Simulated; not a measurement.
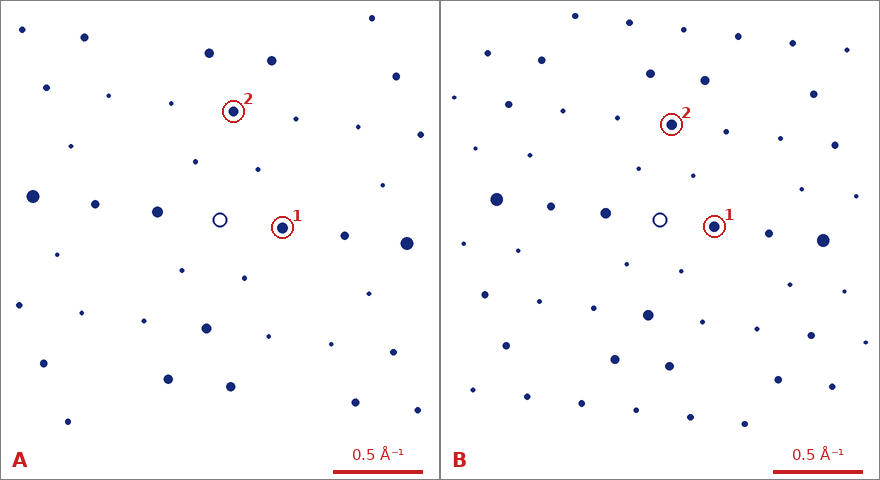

Kinematic electron diffraction patterns (200 kV, B = 0.5 Å², same scale) along [101] of the run's own cell, for the start and the end of one relaxation of NaTi3Bi2 with the program, DFT PBE, scalar-relativistic, plane waves, PAW. k mesh 12×12×2. The start is a generated model structure, and the relaxation ends in the nearest stationary point of its symmetry, not necessarily the ground state. Spot 1 is 0 -1 0 and spot 2 is 2 -1 -2 in both.

Start structure:

```
CELL_PARAMETERS angstrom
3.73791 0.00000 0.00000
-1.86896 3.23713 0.00000
0.00000 0.00000 25.51401
ATOMIC_POSITIONS crystal
Na 0.00000 0.00000 0.25000
Na 0.00000 0.00000 0.75000
Ti 0.00000 0.00000 0.50000
Ti 0.00000 0.00000 0.00000
Ti 0.33333 0.66667 0.35558
Ti 0.66667 0.33333 0.85558
Ti 0.66667 0.33333 0.64442
Ti 0.33333 0.66667 0.14442
Bi 0.33333 0.66667 0.92658
Bi 0.66667 0.33333 0.42658
Bi 0.66667 0.33333 0.07342
Bi 0.33333 0.66667 0.57342
```

Which pattern belongs to the start structure, and which to the relaxed one?

Answer. B is the start: its cell gives d(1) = 3.237 Å, d(2) = 1.849 Å and an angle of 90.0°. A is the relaxed structure, with d(1) = 2.823 Å (-12.8 %), d(2) = 1.621 Å (-12.4 %) and 90.0°.

Summarise the relaxation behind the change.

Answer. The volume changed by -9.3 % to 23.34 Å³ an atom; with the mean shift removed, the atoms moved by up to 0.33 Å relative to the cell; the space group stayed P6_3/mmc (No. 194); the free energy fell by 59 meV an atom. Relaxed cell: a = 3.260 Å, b = 3.260 Å, c = 30.433 Å, α = 90.00°, β = 90.00°, γ = 120.00°.

The PBE cell relaxation behind this (12 atoms in its input) needed 20 min of wall time on one thread of Arm Neoverse V1, with a peak memory of 1 GiB. The command was `dft run input.yaml --threads 1 --pin off --max-ram 2560MiB --backend cpu --events-out ev --progress --plain --runs-dir out`. The host was shared with other jobs. The program was a development build.
